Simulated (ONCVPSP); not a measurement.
**Pseudopotential generation for Cr: ONCV, LDA (Perdew-Wang 92)**

Task: generate the file, and judge it by its errors in other configurations, its logarithmic derivatives, its ghosts and its cutoff.

The numbers are computed with ONCVPSP 4.0.1.1 (patched build) (LDA (Perdew-Wang 92), scalar-relativistic, spin-unpolarised reference atom).

**1. Settings**

The settings as typed:

* element: chromium (Cr, Z = 24)
* type: optimised norm-conserving Vanderbilt (ONCV)
* frozen core: [Ne]
* valence charge: 14
* reference configuration: 3s2 3p6 3d5.5 4s0.5
* partial waves: 3s+4s: rc 1.60 bohr, ncon 3, nbas 6, qcut 8.2 1/bohr, 2 projectors; 3p: rc 1.25 bohr, ncon 5, nbas 10, qcut 8.7 1/bohr, 3 projectors, debl 0.5 Ha; 3d: rc 1.25 bohr, ncon 5, nbas 9, qcut 10.3 1/bohr, 2 projectors, debl 3.2 Ha
* local potential: polynomial inside 0.80 bohr (lpopt 2, dvloc0 6 Ha)
* core correction: Teter function fitted to the true core (icmod 2), fcfact 0.3

The nodes and maxima of the atom's own shells, from an earlier all-electron run, set the scale for the radii.

All-electron outer shells of the reference configuration (LDA (PZ), scalar-relativistic, ld1.x):

| shell | level (eV) | outermost node (bohr) | outermost maximum (bohr) |
| --- | --- | --- | --- |
| 2p | -558.88 | – | 0.20 |
| 3s | -72.22 | 0.36 | 0.78 |
| 3p | -44.06 | 0.33 | 0.80 |
| 4s | -3.91 | 1.13 | 2.78 |
| 3d | -2.14 | – | 0.85 |
| 4p | -0.96 | 1.26 | 4.04 |

**2. Generation**

Cr.dat

```
# ATOM AND REFERENCE CONFIGURATION
# atsym  z   nc   nv     iexc    psfile
  Cr 24.00    3    4  -001012      upf
#
#   n    l    f
    1    0    2.00
    2    0    2.00
    2    1    6.00
    3    0    2.00
    3    1    6.00
    3    2    5.50
    4    0    0.50
#
# PSEUDOPOTENTIAL AND OPTIMIZATION
# lmax
    2
#
#   l,   rc,      ep,       ncon, nbas, qcut
    0    1.60    0.00    3    6    8.20
    1    1.25    0.00    5   10    8.70
    2    1.25    0.00    5    9   10.30
#
# LOCAL POTENTIAL
# lloc, lpopt,  rc(5),   dvloc0
    4    2    0.80    6.00
#
# VANDERBILT-KLEINMAN-BYLANDER PROJECTORs
# l, nproj, debl
    0    2    1.50
    1    3    0.50
    2    2    3.20
#
# MODEL CORE CHARGE
# icmod, fcfact, rcfact
    2    0.30    1.15
#
# LOG DERIVATIVE ANALYSIS
# epsh1, epsh2, depsh
   -4.00    5.00    0.02
#
# OUTPUT GRID
# rlmax, drl
    6.00    0.01
#
# TEST CONFIGURATIONS
# ncnf
    4
# nvcnf
#   n    l    f
    4
    3    0    2.00
    3    1    6.00
    3    2    5.00
    4    0    1.00
#
    4
    3    0    2.00
    3    1    6.00
    3    2    5.00
    4    0    0.00
#
    4
    3    0    2.00
    3    1    6.00
    3    2    4.00
    4    0    0.00
#
    4
    3    0    1.00
    3    1    6.00
    3    2    5.00
    4    0    1.00
#
```

On the command line:

```console
$ oncvpsp.x < Cr.dat > Cr.out
```

What the program wrote to Cr.out (without the consistency checks and plot data):

```text
ONCVPSP  (Optimized Norm-Conservinng Vanderbilt PSeudopotential)
scalar-relativistic version 4.0.1.1, modified

#   n    l    f        energy (Ha)
    1    0    2.00    -2.1555139E+02
    2    0    2.00    -2.4401732E+01
    2    1    6.00    -2.0537583E+01
    3    0    2.00    -2.6541669E+00
    3    1    6.00    -1.6191074E+00
    3    2    5.50    -7.8668661E-02
    4    0    0.50    -1.4328215E-01

Reference configufation results
  iterations    32
  all-electron total energy (Ha)   -1.04845503D+03

Begin loop to  construct optimized pseudo wave functions
and semi-local pseudopoentials for all angular momenta

Calculating optimized projector #   1

 for l=   0

    Fraction of norm inside rc  0.961062
    Optimizing pswf for qcut=   8.19 a_B^-1,  ecut=  33.56 Ha
    Residual kinetic energy error=  7.43D-07 Ha

    Energy error per electron        Cutoff
         Ha          eV             Ha
         0.01000     0.27211        7.51
         0.00100     0.02721       19.28
         0.00010     0.00272       24.73
         0.00001     0.00027       28.93

Calculating optimized projector #   2

 for l=   0

    Fraction of norm inside rc  0.043980
    Optimizing pswf for qcut=   8.19 a_B^-1,  ecut=  33.56 Ha
    Residual kinetic energy error=  1.74D-07 Ha

    Energy error per electron        Cutoff
         Ha          eV             Ha
         0.01000     0.27211        5.07
         0.00100     0.02721       13.84
         0.00010     0.00272       22.05
         0.00001     0.00027       27.05

WARNING wellstate: negative energy specified for n= 4 l=  1
WARNING scattering state with energy  0.25000000
WARNING will be used for the first projector

   Wellstate for l =  1  n =  4
     eigenvalue =   0.2500
     asymptotic potential =   0.7500
     half-point radius =  3.7593

   Wellstate for l =  1  n =  5
     eigenvalue =   0.7500
     asymptotic potential =   1.2500
     half-point radius =  5.2676

Calculating optimized projector #   1

 for l=   1

    Fraction of norm inside rc  0.791141
    Optimizing pswf for qcut=   8.70 a_B^-1,  ecut=  37.87 Ha
    Residual kinetic energy error=  8.41D-06 Ha

    Energy error per electron        Cutoff
         Ha          eV             Ha
         0.01000     0.27211       20.11
         0.00100     0.02721       25.78
         0.00010     0.00272       30.49
         0.00001     0.00027       35.97

Calculating optimized projector #   2

 for l=   1

    Fraction of norm inside rc  0.054781
    Optimizing pswf for qcut=   8.70 a_B^-1,  ecut=  37.87 Ha
    Residual kinetic energy error=  2.65D-06 Ha

    Energy error per electron        Cutoff
         Ha          eV             Ha
         0.01000     0.27211       15.51
         0.00100     0.02721       21.90
         0.00010     0.00272       27.20
         0.00001     0.00027       31.66

Calculating optimized projector #   3

 for l=   1

    Fraction of norm inside rc  0.034692
    Optimizing pswf for qcut=   8.70 a_B^-1,  ecut=  37.87 Ha
    Residual kinetic energy error=  2.35D-06 Ha

    Energy error per electron        Cutoff
         Ha          eV             Ha
         0.01000     0.27211       14.81
         0.00100     0.02721       21.35
         0.00010     0.00272       26.69
         0.00001     0.00027       31.22

   Wellstate for l =  2  n =  5
     eigenvalue =   3.1213
     asymptotic potential =   3.6213
     half-point radius =  2.8688

Calculating optimized projector #   1

 for l=   2

    Fraction of norm inside rc  0.475019
    Optimizing pswf for qcut=  10.30 a_B^-1,  ecut=  53.09 Ha
    Residual kinetic energy error=  7.12D-04 Ha

    Energy error per electron        Cutoff
         Ha          eV             Ha
         0.01000     0.27211       41.99
         0.00100     0.02721       51.74
         0.00010     0.00272      165.47

Calculating optimized projector #   2

 for l=   2

    Fraction of norm inside rc  0.086769
    Optimizing pswf for qcut=  10.30 a_B^-1,  ecut=  53.09 Ha
    Residual kinetic energy error=  1.99D-03 Ha

    Energy error per electron        Cutoff
         Ha          eV             Ha
         0.01000     0.27211       45.43
         0.00100     0.02721       57.59
         0.00010     0.00272      175.17
         0.00001     0.00027      227.85

Construct Vanderbilt / Kleinmman-Bylander projectors

B matrix Hermiticity error, ll=   0
   1   2    1.7445E-04

  Orthonormal projector coefficients  4.8519E+00  2.0235E+00

B matrix Hermiticity error, ll=   1
   1   2    1.7222E-04
   1   3   -1.8202E-04
   2   3    1.3829E-05

  Orthonormal projector coefficients  5.1401E+01 -1.8041E+00  1.1246E+00

B matrix Hermiticity error, ll=   2
   1   2   -2.3690E-04

  Orthonormal projector coefficients -1.2387E+01 -3.1752E+00

Model core correction analysis
  based on d2Exc/dn_idn_j

d2excae - all-electron derivatives

   -3.919860D-02   -3.626654D-02   -2.204894D-02   -1.960832D-03
   -3.626674D-02   -3.444970D-02   -2.189890D-02   -2.510448D-03
   -2.204937D-02   -2.189916D-02   -1.962197D-02   -1.120590D-02
   -1.960821D-03   -2.510293D-03   -1.119723D-02   -3.227057D-02

d2excps - pseudofunction derivatives with no core correction

   -4.647524D-02   -3.956279D-02   -2.445775D-02   -2.474824D-03
   -3.956338D-02   -3.756264D-02   -2.470813D-02   -2.679923D-03
   -2.445831D-02   -2.470847D-02   -2.116745D-02   -1.129154D-02
   -2.474959D-03   -2.679777D-03   -1.128288D-02   -3.230317D-02

rms 2nd derivative error    2.678066E-03

amplitude prefactor, scale prefactor
    9.1513    1.2102

d2excps - pseudofunction derivatives with core correction

   -3.705872D-02   -3.518794D-02   -2.253971D-02   -1.923951D-03
   -3.518792D-02   -3.498468D-02   -2.345088D-02   -2.432625D-03
   -2.253999D-02   -2.345115D-02   -2.052105D-02   -1.118554D-02
   -1.923925D-03   -2.432466D-03   -1.117687D-02   -3.227077D-02

rms 2nd derivative error    9.122579E-04

Pseudoatom total energy  -86.967431

Diagnostic tests using Vanderbilt-Kleinman-Bylander pseudopotentials
  1 or more projectors used as specified by nproj input data

   l    rcore       rmatch      e in        delta e   norm test  slope test

   0   1.6053159   1.6540567  -2.6541669   0.0000017   1.0001490   1.0001353
   0   1.6053159   1.6540567  -0.1432822   0.0000029   1.0000345   1.0000189

   1   1.2561552   1.2942948  -1.6191074  -0.0000071   1.0001237   1.0001464
   1   1.2561552   1.2942948   0.2500000   0.0000192   1.0002884   1.0002884
   1   1.2561552   1.2942948   0.7500000   0.0000289   1.0003174   1.0003174

   2   1.2561552   1.2942948  -0.0786687   0.0000033   1.0000598   1.0000529
   2   1.2561552   1.2942948   3.1213313   0.0000503   1.0002568   1.0002568

 Testing for bound ghosts
   n   l    E NL Schr. Eq   E Basis Diag.   E Cutoff

   1   0       -2.654165       -2.653352     49.91
   2   0       -0.143279       -0.054164     49.91

   2   1       -1.619115       -1.618805    391.33

   3   2       -0.078665       -0.049313    280.47

 Testing for highly-localized positive-energy ghosts
       l    <radius>/rc     E Basis Diag.   E Cutoff

Test configuration 0

   n   l     f        eae           eps        diff
   1   0  2.0000 -215.55139098
   2   0  2.0000  -24.40173226
   2   1  6.0000  -20.53758314
   3   0  2.0000   -2.65416692   -2.65416520    1.72D-06
   3   1  6.0000   -1.61910744   -1.61911457   -7.13D-06
   3   2  5.5000   -0.07866866   -0.07866538    3.28D-06
   4   0  0.5000   -0.14328215   -0.14327921    2.95D-06

    Total energies and differences
      AE_ref= -1.04845503D+03  AE_tst= -1.04845503D+03  dif=  0.00D+00
      PS_ref= -8.69674314D+01  PS_tst= -8.69674314D+01  dif= -1.82D-12
      PSP excitation error=  1.82D-12

Test configuration 1

psatom: WARNING lschvkbb convergence error n,l,iter=   3   2  13
ea(ii),et,emin,emax -8.072310E-02 -8.879541E-02 -8.879541E-02 -8.879541E-02
run_config: WARNING for fully non-local PS atom, stg. 1
 WARNING no output for configuration 2

Test configuration 2

psatom: WARNING lschvkbb convergence error n,l,iter=   3   2   9
ea(ii),et,emin,emax -1.032893E-01 -1.136182E-01 -1.136182E-01 -1.136182E-01
run_config: WARNING for fully non-local PS atom, stg. 1
 WARNING no output for configuration 3

Test configuration 3

psatom: WARNING lschvkbb convergence error n,l,iter=   3   2   3
ea(ii),et,emin,emax -7.866538E-02 -8.653192E-02 -8.653192E-02 -8.653192E-02
run_config: WARNING for fully non-local PS atom, stg. 1
 WARNING no output for configuration 4

Test configuration 4

psatom: WARNING lschvkbb convergence error n,l,iter=   3   2   3
ea(ii),et,emin,emax -7.866538E-02 -8.653192E-02 -8.653192E-02 -8.653192E-02
run_config: WARNING for fully non-local PS atom, stg. 1
 WARNING no output for configuration 5
```

Run time: 3.9 s. Hardware: 1 thread of Intel Xeon 6975P-C, shared host.

The projector energies used in the p channel were -1.619, 0.250, 0.750 Ha; the program set a typed value aside.

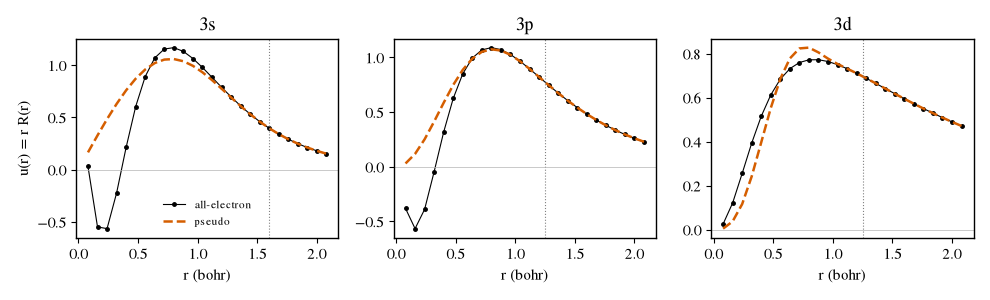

All-electron and pseudo partial waves (3s, 3p, 3d), with the matching radii dotted. The curves join 26 sampled radii, too few to resolve the innermost nodes.

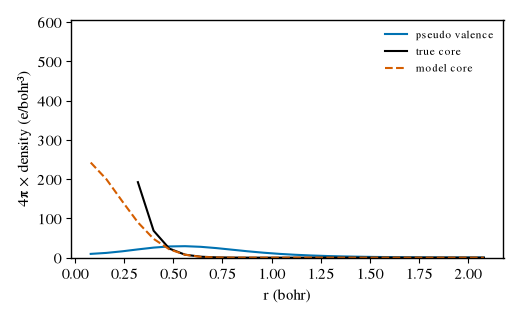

Valence density, true core and model core. The true core is left out near the nucleus, where the program caps it.

**3. The configuration tests of the same run**

4 tests gave no usable energy difference (3s2 3p6 3d5 4s1; 3s2 3p6 3d5 4s0; 3s2 3p6 3d4 4s0; 3s1 3p6 3d5 4s1).

**4. Scattering by logarithmic derivatives**

Taken from the files of the generation run. The phase is arctan(r·R′/R) of the radial function R, unwrapped, with energies in Ha. A pole is an energy at which the radial function vanishes at the test radius. The pseudo phase is shifted by a multiple of π to meet the all-electron one at the reference energy. Levels narrower than the energy grid can be missing from the poles. The last column is the largest difference on the grid between −0.5 and +0.5 Ha.

```tsv
channel	radius (bohr)	reference (Ha)	poles AE	poles PS	window around the reference with phases within 0.05 rad (Ha)	largest difference near zero (rad)
s	1.62	-0.14	-2.34	-2.34	the whole range	0.000
p	1.27	-1.62	-0.12	-0.12	the whole range	0.000
d	1.27	-0.08	1.50	1.50	the whole range	0.000
```

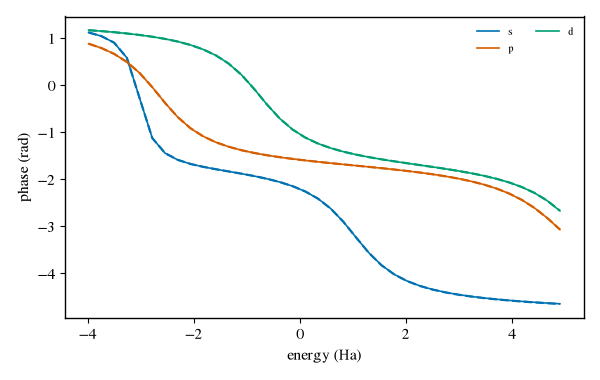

Phases by channel: all-electron solid, pseudo dashed.

**5. Convergence and ghost test**

From the same output: the cutoffs (Ha) at which the residual kinetic energy of the hardest occupied pseudo-wave falls to 1 and 0.1 mHa per electron are 52 Ha and 165 Ha.

The program's own ghost test: no bound ghost flagged; no localised positive-energy state flagged.

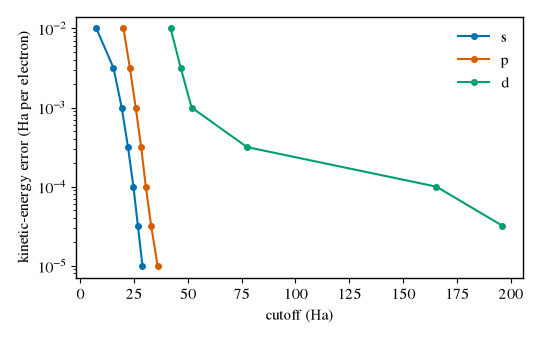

Convergence profile of the first projector's wave in each channel.

**6. Summary of results**

| quantity | value |
| --- | --- |
| cutoffs for 1 and 0.1 mHa per electron, occupied waves | 52 Ha and 165 Ha |
| bound ghosts | none found |
| GHOST(+) flags | none at low energy |
| configuration tests | no usable energy difference |
| largest phase difference near zero energy, channels read | 0.000 rad |
| rms error of d²Exc/dn², without and with the model core | 2.68 and 0.91 mHa |
| projector energies reset by the program | p: -1.619, 0.250, 0.750 Ha |

Of the tests 4 gave no usable energy difference, which is a warning in itself. The potential is hard: the looser tolerance needs 52 Ha. The tighter tolerance needs 165 Ha, and converged work needs a cutoff nearer that. At the looser tolerance the 3d wave is the slowest; 3p needs 26 Ha. The program's ghost test flags no bound state. Near zero energy the phases of the channels with partial waves agree within 0.001 rad. All of this concerns the isolated atom, not yet a solid.
